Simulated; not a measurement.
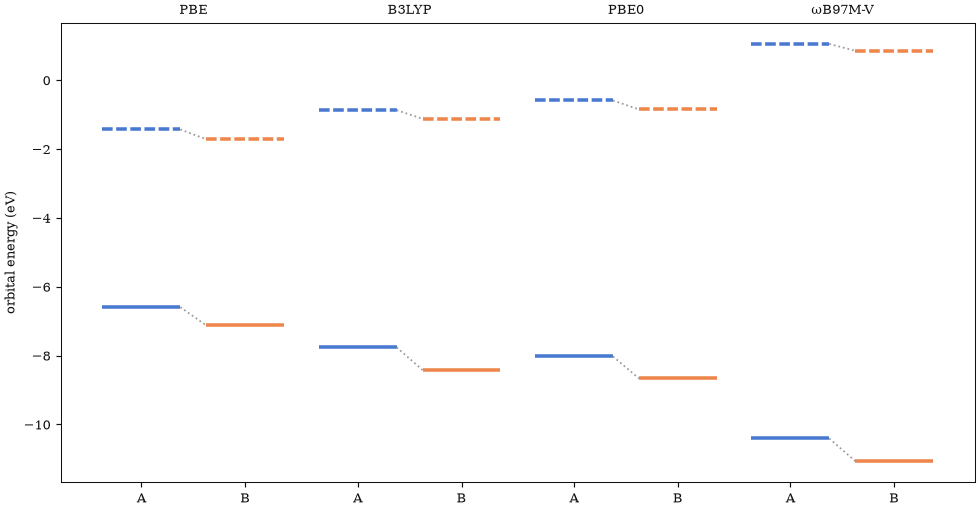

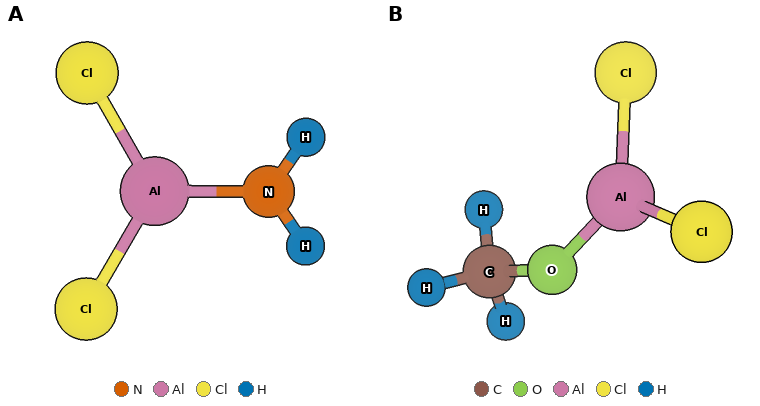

One change: A, AlNH₂Cl₂ (SMILES [NH2][Al]([Cl])[Cl]), becomes B, CH₃AlCl₂O (SMILES C[O][Al]([Cl])[Cl]). NH₂ on Al is replaced by CH₃O (bound through O). HOMO (solid) and LUMO (dashed) computed in def2-TZVPP at PBE0-D4/def2-TZVP geometries, both minima by their frequencies, gas phase. Empty levels above zero depend strongly on the basis.

What does the change do to HOMO and LUMO?

Answer. PBE: the HOMO falls by 0.53 eV, the LUMO falls by 0.29 eV, and the separation goes from 5.16 to 5.41 eV. B3LYP: the HOMO falls by 0.66 eV, the LUMO falls by 0.25 eV, and the separation goes from 6.89 to 7.30 eV. PBE0: the HOMO falls by 0.64 eV, the LUMO falls by 0.26 eV, and the separation goes from 7.43 to 7.82 eV. ωB97M-V: the HOMO falls by 0.66 eV, the LUMO falls by 0.20 eV, and the separation goes from 11.46 to 11.92 eV.

Do the functionals agree on the effect?

Answer. They agree on the direction for both levels; the HOMO shift lies between −0.66 and −0.53 eV and the LUMO shift between −0.29 and −0.20 eV, while the separations themselves differ by up to 6.5 eV between functionals.

Known limits of this run: one conformer of each flexible molecule.
